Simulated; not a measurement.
## 1T-SnSe2 bilayer, AA: gap against displacement field D/eps0, fitted and tested on a withheld row

System: 1T-SnSe2 bilayer, AA, 4 Se and 2 Sn in the cell. Cell as run: a = 3.835, b = 3.835, c = 46.484 Å, angles 90.0, 90.0, 120.0°, 6 atoms. From the study “The 1T-SnSe2 bilayer (AA) between two gates”.

Method: plane-wave DFT, PBE-D3(BJ), built-in PAW; response to a displacement field between two gates. The program's warnings: xc potential rough in thin density. Spin-orbit coupling is left out, which matters for the bands of elements this heavy.

The smaller of the gaps on the path and on the k-mesh, counted as 0 under 0.03 eV.

Results; the value marked ? is withheld:

```
displacement field D/eps0 (V/nm)  gap (eV)
                         -1.8095    0.6391
                               0    0.6542
                         0.90476    0.6503
                          1.8095    0.6391
                          2.7143         ?
                           3.619    0.5982
```

**Question.** Fit the rows given and predict the gap at displacement field D/eps0 = 2.7143 V/nm.

**Law.** A field shifts band edges to first order where they sit on different layers and to second order through mixing, so the gap is fitted as a parabola in the field. In symbols, E_g = c0 + c1 D + c2 D², with gap in eV.

**Fit.** Least squares on 5 rows gives c0 = 0.653591, c1 = 1.3738e-4 and c2 = -0.0042845.

```
displacement field D/eps0 (V/nm)  computed      fit  computed − fit
                         -1.8095    0.6391  0.63931        -0.00021
                               0    0.6542  0.65359         0.00061
                         0.90476    0.6503  0.65021         0.00009
                          1.8095    0.6391  0.63981        -0.00071
                           3.619    0.5982  0.59797         0.00023
```

The linear term is 1.4e-4 eV per V/nm and the quadratic one -0.00428 eV per (V/nm)².

**Prediction.** At displacement field D/eps0 = 2.7143 V/nm the law predicts 0.62240 eV. The computed value is 0.6212 eV, 0.00120 below the prediction (0.2 % of it). The row lies between fitted rows, so this is an interpolation. The miss is 2.7 times the rms residual of the fit, 0.00044.

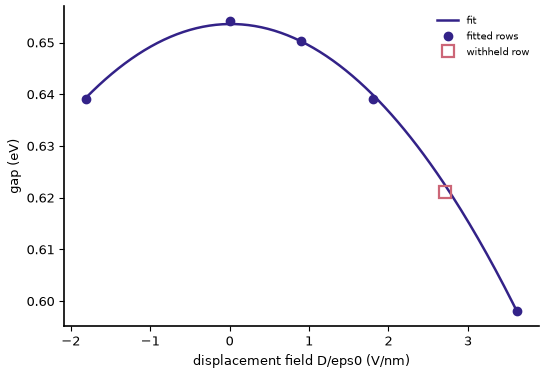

The rows, the fitted law and the withheld row.

Wall times in the study that this comes from, which may hold more runs than are used here (PBE-D3(BJ), SnSe2, 6 atoms, k-mesh 24×24×1, cutoff 420 eV), all on 4 threads of Intel Xeon Platinum 8375C at 2.90GHz (Ice Lake), shared host:

| run | runs | wall time |
| --- | --- | --- |
| SCF, bands and DOS | 3 | 1.9 to 2.6 min each |
| SCF and bands | 3 | 96 s to 2.8 min each |

[Logs are printed without paths, hosts, clocks, repeated set-up lines and the standing remarks that a program may print on its own settings, such as how far it seeks lower states.]

[Hosts, paths, dates, database ids (printed as entryN), source tags and the programs' standing remarks are cut or masked in the printed files.]

[Maps of the electrostatic potential energy from the program leave out the sawtooth potential of an applied field or a dipole correction, so their vacuum need not be flat; planar profiles and work functions include it.]
